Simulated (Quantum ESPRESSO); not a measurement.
# In2Se2, 1 layer: a series in the share of short-range exact exchange, part 2 of 3

Wanted: a table for In2Se2, 1 layer against the share of short-range exact exchange, and what can be fitted to it.

Quantum ESPRESSO 7.5; plane-wave DFT, PBE, SG15 norm-conserving pseudopotentials.

So far. Step 2 (Relaxing cell and ions of the reference):  The last row is no step: it is a fresh SCF in the final cell with a new plane-wave basis, +1 meV from the row before.

## Step 3: SCF with pw.x, 0

The self-consistent run of this member.

Level of this step: plane-wave DFT, PBE, SG15 norm-conserving pseudopotentials (Quantum ESPRESSO 7.5).

Input file m0.scf.in:

```
&control
  prefix = 'm0.scf'
  outdir = './out'
  pseudo_dir = './pseudo'
  calculation = 'scf'
  tprnfor = .true.
/
&system
  ibrav = 0
  nat = 4
  ntyp = 2
  ecutwfc = 60
  ecutrho = 240
  occupations = 'fixed'
  nbnd = 22
/
&electrons
  conv_thr = 1e-08
  mixing_beta = 0.6
  electron_maxstep = 120
/
ATOMIC_SPECIES
  Se  78.9710  Se_ONCV_PBE-1.2.upf
  In  114.8180  In_ONCV_PBE-1.2.upf
CELL_PARAMETERS angstrom
  4.08238202400000 0.00000000000000 0.00000000000000
  -2.04119101200000 3.53544654100000 0.00000000000000
  0.00000000000000 0.00000000000000 20.14290946400000
ATOMIC_POSITIONS crystal
  Se  0.333333333300 0.666666666700 0.366604933500
  In  0.000000000000 0.000000000000 0.429923408400
  In  0.000000000000 0.000000000000 0.570076591600
  Se  0.333333333300 0.666666666700 0.633395066500
K_POINTS automatic
  9 9 1 0 0 0
```

Run with:

```sh
$ OMP_NUM_THREADS=1 mpirun -n 16 pw.x -nk 4 -in m0.scf.in > m0.scf.out
```

The program printed:

```text
[banner, memory and clock lines left out]
Program PWSCF v.7.5 starts
[citation notice left out]

[...]
Message from routine setup:
[...]
bravais-lattice index     =            0
     lattice parameter (alat)  =       7.7146  a.u.
     unit-cell volume          =    1961.8993 (a.u.)^3
     number of atoms/cell      =            4
     number of atomic types    =            2
     number of electrons       =        38.00
     number of Kohn-Sham states=           22
     kinetic-energy cutoff     =      60.0000  Ry
     charge density cutoff     =     240.0000  Ry
     scf convergence threshold =      1.0E-08
     mixing beta               =       0.6000
     number of iterations used =            8  plain     mixing
     Exchange-correlation= PBE
                           (   1   4   3   4   0   0   0)

[...]
PseudoPot. # 1 for Se read from file:
     ./pseudo/Se_ONCV_PBE-1.2.upf
     Pseudo is Norm-conserving, Zval =  6.0
     Generated using ONCVPSP code by D. R. Hamann
     Using radial grid of  602 points,  6 beta functions with:
                l(1) =   0
                l(2) =   0
                l(3) =   1
                l(4) =   1
                l(5) =   2
                l(6) =   2

     PseudoPot. # 2 for In read from file:
     ./pseudo/In_ONCV_PBE-1.2.upf
     Pseudo is Norm-conserving, Zval = 13.0
     Generated using ONCVPSP code by D. R. Hamann
     Using radial grid of  602 points,  6 beta functions with:
                l(1) =   0
                l(2) =   0
                l(3) =   1
                l(4) =   1
                l(5) =   2
                l(6) =   2

     atomic species   valence    mass     pseudopotential
     Se                6.00    78.97100     Se( 1.00)
     In               13.00   114.81800     In( 1.00)

     12 Sym. Ops. (no inversion) found

[...]
number of k points=    12
[...]
Dense  grid:   123061 G-vectors     FFT dimensions: (  40,  40, 192)

     Initial potential from superposition of free atoms

     starting charge      37.7550, renormalised to      38.0000

     negative rho (up, down):  2.661E-04 0.000E+00
     Starting wfcs are random

     per-process dynamical memory:    28.0 Mb

     Self-consistent Calculation

     iteration #  1     ecut=    60.00 Ry     beta= 0.60
     Davidson diagonalization with overlap
     ethr =  1.00E-02,  avg # of iterations = 12.8

     Threshold (ethr) on eigenvalues was too large:
     Diagonalizing with lowered threshold

     Davidson diagonalization with overlap
     ethr =  6.09E-04,  avg # of iterations =  2.0

     negative rho (up, down):  1.847E-05 0.000E+00

     total energy              =    -247.04675701 Ry
     estimated scf accuracy    <       0.22059239 Ry

     iteration #  2     ecut=    60.00 Ry     beta= 0.60
[...]
negative rho (up, down):  1.281E-05 0.000E+00

[...]
total energy              =    -247.04540804 Ry
     estimated scf accuracy    <       0.49222945 Ry

     iteration #  3     ecut=    60.00 Ry     beta= 0.60
[...]
negative rho (up, down):  4.902E-06 0.000E+00

[...]
total energy              =    -247.13947505 Ry
     estimated scf accuracy    <       0.02262537 Ry

     iteration #  4     ecut=    60.00 Ry     beta= 0.60
[...]
negative rho (up, down):  1.739E-07 0.000E+00

[...]
total energy              =    -247.14269491 Ry
     estimated scf accuracy    <       0.00129321 Ry

     iteration #  5     ecut=    60.00 Ry     beta= 0.60
[...]
total energy              =    -247.14293225 Ry
     estimated scf accuracy    <       0.00014915 Ry

     iteration #  6     ecut=    60.00 Ry     beta= 0.60
[...]
total energy              =    -247.14294210 Ry
     estimated scf accuracy    <       0.00002028 Ry

     iteration #  7     ecut=    60.00 Ry     beta= 0.60
[...]
total energy              =    -247.14294653 Ry
     estimated scf accuracy    <       0.00000037 Ry

     iteration #  8     ecut=    60.00 Ry     beta= 0.60
[...]
total energy              =    -247.14294680 Ry
     estimated scf accuracy    <       0.00000004 Ry

     iteration #  9     ecut=    60.00 Ry     beta= 0.60
[...]
total energy              =    -247.14294679 Ry
     estimated scf accuracy    <       0.00000005 Ry

     iteration # 10     ecut=    60.00 Ry     beta= 0.60
[...]
End of self-consistent calculation

          k = 0.0000 0.0000 0.0000 ( 15453 PWs)   bands (ev):

   -15.1742 -14.9953 -14.9953 -14.9091 -14.9091 -14.9040 -14.9040 -14.7539
   -14.7539 -14.7242 -13.5485 -13.4333  -6.3374  -4.0884  -1.6509  -1.6509
    -1.5787  -1.5787  -1.1393   0.3330   1.5433   3.8134

          k = 0.0000 0.1283 0.0000 ( 15457 PWs)   bands (ev):

   -15.1731 -15.0286 -14.9944 -14.9489 -14.9073 -14.9017 -14.8980 -14.7743
   -14.7547 -14.6930 -13.4379 -13.3278  -6.2862  -4.1482  -2.2790  -2.1572
    -1.7922  -1.7038  -1.0755   0.8958   2.1126   3.2325

[...]
highest occupied, lowest unoccupied level (ev):    -1.0755    0.3330

!    total energy              =    -247.14294680 Ry
     estimated scf accuracy    <          2.6E-10 Ry

     The total energy is the sum of the following terms:
     one-electron contribution =   -1057.73000654 Ry
     hartree contribution      =     537.72291067 Ry
     xc contribution           =     -36.19506640 Ry
     ewald contribution        =     309.05921546 Ry

     convergence has been achieved in  10 iterations

     Forces acting on atoms (cartesian axes, Ry/au):

     atom    1 type  1   force =     0.00000000   -0.00000000   -0.00105911
     atom    2 type  2   force =     0.00000000    0.00000000    0.00004828
     atom    3 type  2   force =     0.00000000    0.00000000   -0.00004828
     atom    4 type  1   force =     0.00000000    0.00000000    0.00105911

     Total force =     0.001499     Total SCF correction =     0.000067

[...]
```

Run time: 13 s. Hardware: 16 MPI ranks of Arm Neoverse N1, shared host; peak memory 1.1 GiB; 3.3 min of CPU time.

Numbers from this step:

- free energy: -3362.5511 eV
- valence top, on the run's zero: -1.076 eV
- conduction bottom, on the run's zero: 0.3330 eV
- gap by band count: 1.409 eV

## Step 4: Potential by pp.x, 0

plot_num = 11 writes the bare and Hartree potential, from which vacuum levels or, in a crystal, the mean potential are read.

Input file m0.pot.in:

```
&inputpp
  prefix = 'm0.scf'
  outdir = './out'
  filplot = 'm0.pot.dat'
  plot_num = 11
/
```

Run with:

```sh
$ OMP_NUM_THREADS=1 mpirun -n 16 pp.x -in m0.pot.in > m0.pot.out
```

The program printed:

```text
[banner, memory and clock lines left out]
Program POST-PROC v.7.5 starts

          URL

     ./out/m0.scf.save/

     IMPORTANT: XC functional enforced from input :
     Exchange-correlation= PBE
                           (   1   4   3   4   0   0   0)
     Any further DFT definition will be discarded
     Please, verify this is what you really want

     Calling punch_plot, plot_num =  11
     Writing data to file  m0.pot.dat
     Message from routine chdens:
     namelist plot not found or invalid, exiting
```

Elapsed: 0.93 s, on 16 MPI ranks; peak memory 0.09 GiB; 13 s of CPU time.

This step gave:

| Quantity | Value |
| --- | --- |
| potential in the middle of the vacuum, over the valence top | 5.938 eV |

The potential energy, planar mean oscillates, so the rows of the table below give means over windows of 2 Å about each position, cut where the curve ends. Its maxima inside the range that stand out by 2 % of the span (Å: eV): 8.0: -5.92, 10.1: 3.16, 12.2: -5.92. Its minima: 7.4: -10.6, 8.6: -11.0, 11.5: -11.0, 12.7: -10.6.

Electrostatic potential energy of an electron; zero at the highest filled level of the SCF mesh. The potential energy, planar mean by z; means over each step:

```tsv
z (Å)	potential energy, planar mean (eV)
0	5.94
2	5.94
4	5.93
6	3.98
8	-8.55
10	0.409
12	-8.52
14	3.13
16	5.93
18	5.94
20	5.94
```

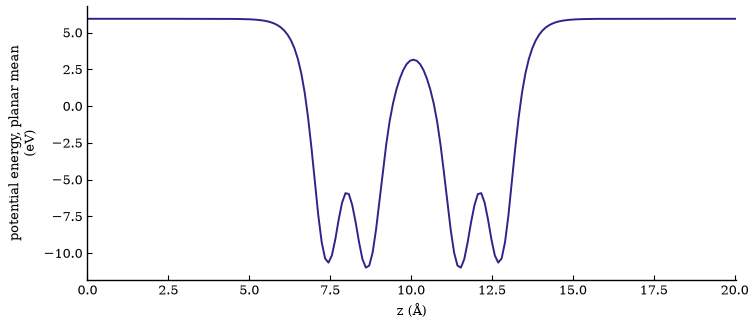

Potential energy, planar mean, plotted against z.

## Step 5: Self-consistent run, 0.1

Level of this step: plane-wave DFT, screened hybrid with 0.1 exact exchange, SG15 norm-conserving pseudopotentials (Quantum ESPRESSO 7.5). input_dft overrides the functional of the files.

m1.scf.in, as its differences from the input of step 3:

```diff
@@ -1,3 +1,3 @@
 &control
-  prefix = 'm0.scf'
+  prefix = 'm1.scf'
   outdir = './out'
@@ -15,2 +15,8 @@
   nbnd = 22
+  input_dft = 'hse'
+  exx_fraction = 0.1
+  nqx1 = 3
+  nqx2 = 3
+  nqx3 = 1
+  ecutfock = 60
 /
```

Run with:

```sh
$ OMP_NUM_THREADS=1 mpirun -n 16 pw.x -nk 4 -in m1.scf.in > m1.scf.out
```

The program printed:

```text
[banner, memory and clock lines left out]
Program PWSCF v.7.5 starts
[...]
Message from routine setup:
[...]
number of electrons       =        38.00
     number of Kohn-Sham states=           22
     kinetic-energy cutoff     =      60.0000  Ry
     charge density cutoff     =     240.0000  Ry
[...]
number of k points=    12
[...]
Dense  grid:   123061 G-vectors     FFT dimensions: (  40,  40, 192)
[...]
negative rho (up, down):  2.661E-04 0.000E+00
     Starting wfcs are random
[...]
negative rho (up, down):  1.847E-05 0.000E+00
[...]
estimated scf accuracy    <       0.22059239 Ry
[...]
negative rho (up, down):  1.281E-05 0.000E+00
[...]
estimated scf accuracy    <       0.49222945 Ry
[...]
negative rho (up, down):  4.902E-06 0.000E+00
[...]
estimated scf accuracy    <       0.02262537 Ry
[...]
negative rho (up, down):  1.739E-07 0.000E+00
[...]
estimated scf accuracy    <       0.00129321 Ry
[...]
estimated scf accuracy    <       0.00014915 Ry
[...]
estimated scf accuracy    <       0.00002028 Ry
[...]
estimated scf accuracy    <       0.00000037 Ry
[...]
estimated scf accuracy    <       0.00000004 Ry
[...]
estimated scf accuracy    <       0.00000005 Ry
[...]
highest occupied, lowest unoccupied level (ev):    -1.0755    0.3330
!    total energy              =    -247.14294680 Ry
     estimated scf accuracy    <          2.6E-10 Ry
     convergence has been achieved in  10 iterations
[...]
estimated scf accuracy    <       0.00061739 Ry
[...]
estimated scf accuracy    <       0.00002063 Ry
[...]
estimated scf accuracy    <       0.00000238 Ry
[...]
estimated scf accuracy    <       0.00000045 Ry
[...]
estimated scf accuracy    <       0.00000069 Ry
[...]
highest occupied, lowest unoccupied level (ev):    -1.2656    0.3932
!    total energy              =    -246.63684186 Ry
     estimated scf accuracy    <          3.3E-09 Ry
     convergence has been achieved in   6 iterations
[...]
estimated scf accuracy    <       0.00000248 Ry
[...]
estimated scf accuracy    <       0.00000411 Ry
[...]
estimated scf accuracy    <       0.00000015 Ry
[...]
highest occupied, lowest unoccupied level (ev):    -1.2675    0.3983
!    total energy              =    -246.63690742 Ry
     estimated scf accuracy    <          5.5E-09 Ry
     convergence has been achieved in   4 iterations
[...]
estimated scf accuracy    <       0.00000002 Ry
[...]
estimated scf accuracy    <       0.00000003 Ry
[...]
highest occupied, lowest unoccupied level (ev):    -1.2677    0.3986
!    total energy              =    -246.63690790 Ry
     estimated scf accuracy    <          9.2E-10 Ry
     convergence has been achieved in   3 iterations
[...]
!!   total energy              =    -246.63690790 Ry
[...]
Total force =     0.008172     Total SCF correction =     0.000111
[...]
```

It took 73 s on 16 MPI ranks; peak memory 7.2 GiB; 19 min of CPU time.

Read from the output:

| Property | Result |
| --- | --- |
| free energy | -3355.6661 eV |
| valence top, on the run's zero | -1.268 eV |
| conduction bottom, on the run's zero | 0.3986 eV |
| gap by band count | 1.666 eV |

## Step 6: Self-consistent run, 0.3

Level of this step: plane-wave DFT, screened hybrid with 0.3 exact exchange, SG15 norm-conserving pseudopotentials (Quantum ESPRESSO 7.5). input_dft overrides the functional of the files.

m5.scf.in, as its differences from the input of step 5:

```diff
@@ -1,3 +1,3 @@
 &control
-  prefix = 'm1.scf'
+  prefix = 'm5.scf'
   outdir = './out'
@@ -16,3 +16,3 @@
   input_dft = 'hse'
-  exx_fraction = 0.1
+  exx_fraction = 0.3
   nqx1 = 3
```

Run with:

```sh
$ OMP_NUM_THREADS=1 mpirun -n 16 pw.x -nk 4 -in m5.scf.in > m5.scf.out
```

The program printed:

```text
[banner, memory and clock lines left out]
Program PWSCF v.7.5 starts
[...]
Message from routine setup:
[...]
number of electrons       =        38.00
     number of Kohn-Sham states=           22
     kinetic-energy cutoff     =      60.0000  Ry
     charge density cutoff     =     240.0000  Ry
[...]
number of k points=    12
[...]
Dense  grid:   123061 G-vectors     FFT dimensions: (  40,  40, 192)
[...]
negative rho (up, down):  2.661E-04 0.000E+00
     Starting wfcs are random
[...]
negative rho (up, down):  1.847E-05 0.000E+00
[...]
estimated scf accuracy    <       0.22059239 Ry
[...]
negative rho (up, down):  1.281E-05 0.000E+00
[...]
estimated scf accuracy    <       0.49222945 Ry
[...]
negative rho (up, down):  4.902E-06 0.000E+00
[...]
estimated scf accuracy    <       0.02262537 Ry
[...]
negative rho (up, down):  1.739E-07 0.000E+00
[...]
estimated scf accuracy    <       0.00129321 Ry
[...]
estimated scf accuracy    <       0.00014915 Ry
[...]
estimated scf accuracy    <       0.00002028 Ry
[...]
estimated scf accuracy    <       0.00000037 Ry
[...]
estimated scf accuracy    <       0.00000004 Ry
[...]
estimated scf accuracy    <       0.00000005 Ry
[...]
highest occupied, lowest unoccupied level (ev):    -1.0755    0.3330
!    total energy              =    -247.14294680 Ry
     estimated scf accuracy    <          2.6E-10 Ry
     convergence has been achieved in  10 iterations
[...]
estimated scf accuracy    <       0.00484833 Ry
[...]
estimated scf accuracy    <       0.00013286 Ry
[...]
estimated scf accuracy    <       0.00002096 Ry
[...]
estimated scf accuracy    <       0.00001210 Ry
[...]
estimated scf accuracy    <       0.00000220 Ry
[...]
estimated scf accuracy    <       0.00000003 Ry
[...]
estimated scf accuracy    <       0.00000001 Ry
[...]
highest occupied, lowest unoccupied level (ev):    -1.6531    0.5151
!    total energy              =    -245.63149360 Ry
     estimated scf accuracy    <          5.7E-10 Ry
     convergence has been achieved in   8 iterations
[...]
estimated scf accuracy    <       0.00010569 Ry
[...]
estimated scf accuracy    <       0.00009956 Ry
[...]
estimated scf accuracy    <       0.00000821 Ry
[...]
estimated scf accuracy    <       0.00000010 Ry
[...]
estimated scf accuracy    <       0.00000001 Ry
[...]
highest occupied, lowest unoccupied level (ev):    -1.6689    0.5544
!    total energy              =    -245.63297516 Ry
     estimated scf accuracy    <          4.4E-10 Ry
     convergence has been achieved in   6 iterations
[...]
estimated scf accuracy    <       0.00000558 Ry
[...]
estimated scf accuracy    <       0.00000688 Ry
[...]
estimated scf accuracy    <       0.00000025 Ry
[...]
highest occupied, lowest unoccupied level (ev):    -1.6718    0.5610
!    total energy              =    -245.63303701 Ry
     estimated scf accuracy    <          6.5E-09 Ry
     convergence has been achieved in   4 iterations
[...]
estimated scf accuracy    <       0.00000023 Ry
[...]
estimated scf accuracy    <       0.00000015 Ry
[...]
estimated scf accuracy    <       0.00000003 Ry
[...]
highest occupied, lowest unoccupied level (ev):    -1.6726    0.5623
!    total energy              =    -245.63304114 Ry
     estimated scf accuracy    <          2.6E-10 Ry
     convergence has been achieved in   4 iterations
[...]
estimated scf accuracy    <       0.00000002 Ry
[...]
estimated scf accuracy    <       0.00000002 Ry
[...]
highest occupied, lowest unoccupied level (ev):    -1.6730    0.5624
!    total energy              =    -245.63304144 Ry
     estimated scf accuracy    <          1.8E-09 Ry
     convergence has been achieved in   3 iterations
[...]
highest occupied, lowest unoccupied level (ev):    -1.6729    0.5627
!    total energy              =    -245.63304145 Ry
     estimated scf accuracy    <          9.5E-09 Ry
     convergence has been achieved in   1 iterations
[...]
!!   total energy              =    -245.63304145 Ry
[...]
Total force =     0.027866     Total SCF correction =     0.000600
[...]
```

Elapsed: 2 min, on 16 MPI ranks; peak memory 7.2 GiB.

Numbers from this step:

| Property | Result |
| --- | --- |
| free energy | -3342.0078 eV |
| valence top, on the run's zero | -1.673 eV |
| conduction bottom, on the run's zero | 0.5627 eV |
| gap by band count | 2.236 eV |

(Part 2 of 3 ends here.)

[Logs are printed without paths, hosts, clocks, repeated set-up lines and the standing remarks that a program may print on its own settings, such as how far it seeks lower states.]

[Hosts, paths, dates, database ids (printed as entryN), source tags and the programs' standing remarks are cut or masked in the printed files.]

[Maps of the electrostatic potential energy from the unnamed code leave out the sawtooth potential of an applied field or a dipole correction, so their vacuum need not be flat; planar profiles and work functions include it.]
